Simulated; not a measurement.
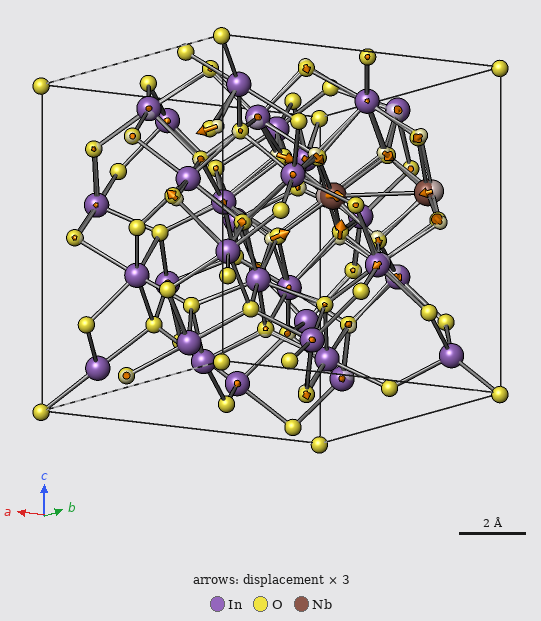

This is a relaxation of a defect cell of composition In$_{30}$O$_{48}$Nb$_{2}$. The starting structure is drawn faded, the final one solid; orange arrows show the displacements, magnified 3 times.

The picture is a ball-and-stick view of the cell of the calculation (origin shifted), seen from a free direction.

Theory: DFT, PBEsol, PAW, plane waves. Settings: plane-wave cutoff 420 eV; k-point mesh 1 × 1 × 1; mesh shifted by (0.25, 0.25, 0.25); no spin polarisation; atoms relaxed in a fixed cell; force threshold 0.03 eV/Å; at most 80 steps.

### What did the optimiser do to the structure, and how much energy did it gain?

After 6 geometry steps the energy has fallen by 2.768 eV per cell of the calculation. Largest force component: 1.9 eV/Å at the start, 0.018 eV/Å at the end. The largest move is that of an O atom, 0.25 Å along [−1 3 1]. By element the largest moves are O 0.25 Å, Nb 0.24 Å, In 0.12 Å. The cell doesn't change. Among the contacts that change: Nb–Nb 3.362 → 2.997 Å, Nb–O 2.195 → 1.981 Å, Nb–O 2.189 → 2.002 Å, In–O 2.263 → 2.438 Å. Among the angles between lasting bonds that change: O–In–O 111.7° → 101.7°, In–O–In 127.0° → 117.2°, O–Nb–O 99.6° → 90.5°.

The PBEsol relaxation behind this (80 atoms in its input) took 7.3 s on one NVIDIA GB200 GPU, with 8 threads of Arm Neoverse V2. The command was `dft run in.yaml --threads 8 --pin off --max-ram 118750MiB --runs-dir r --events-out ev --progress --plain --backend cuda --devices 0, --max-vram 170GiB`. The host was shared with other jobs. The program was a development build.
